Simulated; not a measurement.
CH8GeN2Si

```tsv
atom	x (Å)	y (Å)	z (Å)
N	0.8777	1.3392	1.2177
C	-0.3701	1.4891	1.1690
Ge	-1.4368	0.2244	0.0737
Si	0.0951	-1.5339	-0.5628
N	1.5433	-0.9066	-1.2557
H	1.3260	2.0347	1.7987
H	-0.8657	2.3009	1.7158
H	-2.6431	-0.2343	0.9168
H	-2.0037	1.0200	-1.1192
H	-0.5437	-2.4198	-1.5671
H	0.3623	-2.3254	0.6617
H	1.6618	-0.8645	-2.2484
H	2.0173	-0.1586	-0.7854
```

Computed with an electronic-structure code, RHF/def2-SVP.

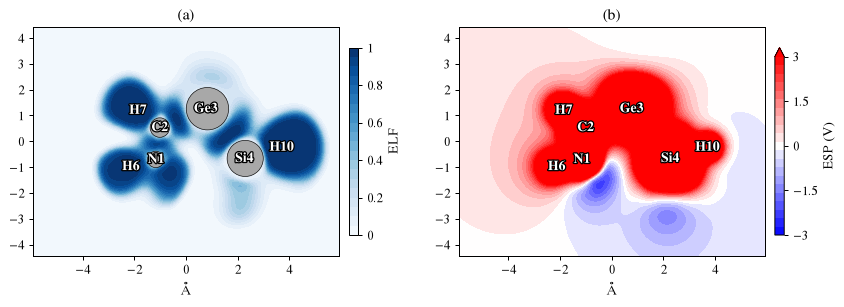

Figure 1. (a) electron localisation function; (b) electrostatic potential on the plane of atoms C2, Ge3 and Si4. Grey discs cover the atomic cores in the ELF map.

Q: What do the fields say about this system?

A: The section cuts through N, C, Ge, Si and H sites. C–N (1.26 Å): the ELF peaks at about 0.90 between the atoms: a short, multiple covalent bond. C–Ge (1.98 Å): the ELF peaks at about 0.95 in the valence shell of C, 0.7 Å from its nucleus, and is about 0.75 at the midpoint. Si–Ge (2.42 Å): the ELF peaks at about 1 between the atoms; a shared electron pair. N–H (1.01 Å): the ELF climbs to about 1 towards the hydrogen, as it does in any bond to H: a covalent bond by its length. C–H (1.10 Å): the ELF climbs to about 1 towards the hydrogen: a covalent bond by its length. The ELF also peaks beside N1, away from the bonds: lone-pair regions. In this plane, outside the dense part of the molecule, the potential is most negative (−2.3 V) near N1.

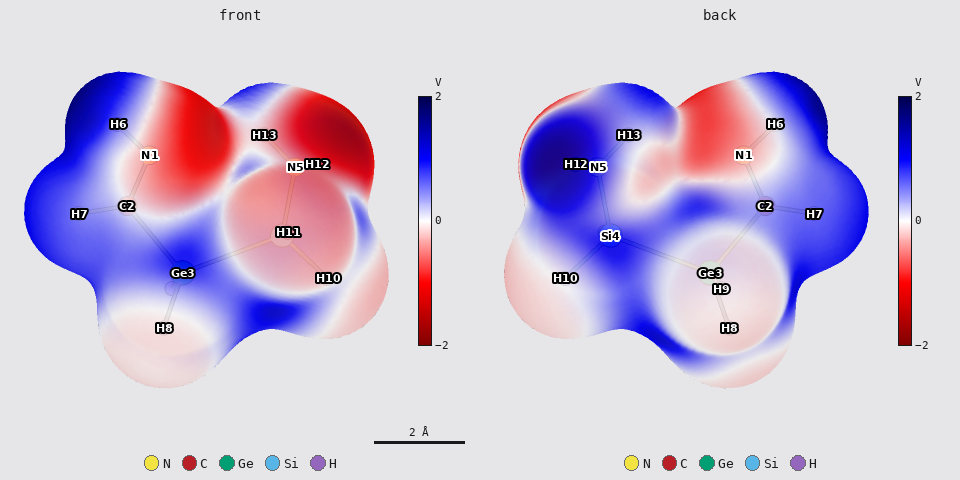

Figure 2. The molecular electrostatic potential painted on the density surface at 0.002 e/bohr³, seen from the front and from behind; the colour scale runs from red (negative) to blue (positive).

Q: Which sites attract a positive test charge, and which a negative one?

A: A positive charge is drawn to the negative regions and a negative charge to the positive ones. The most negative region (about −1.5 V) lies over N5, the most positive (about +1.7 V) over H6. N5 is a likely acceptor of a hydrogen bond.

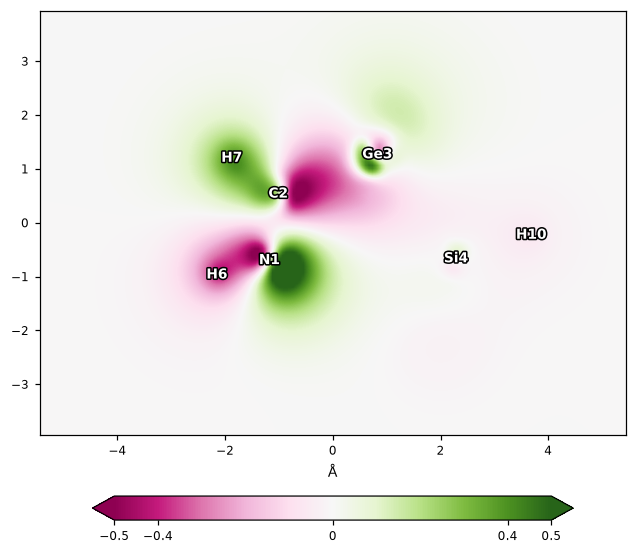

Figure 3. The HOMO−1 on the plane of atoms C2, Ge3 and Si4 (values in Å⁻³ᐟ²; the overall sign is arbitrary).

Q: Describe this orbital and give its energy.

A: By Hirshfeld shares it lies mainly on N1 (about 35 %), C2 (about 20 %), Ge3 (about 15 %), H7 (about 10 %) and H6 (about 5 %). Its energy is −10.76 eV.

Timing: the run behind this (13 atoms in its input) took 41 s on 2 threads of Intel Xeon 6975P-C (Granite Rapids), with a peak memory of 0.35 GiB. Launch command: `dft run input.yaml --threads 2 --pin off --max-ram 3072MiB --backend cpu --events-out ev --progress --plain --runs-dir out`. The host was shared, so the time is rough. The program was a development build.
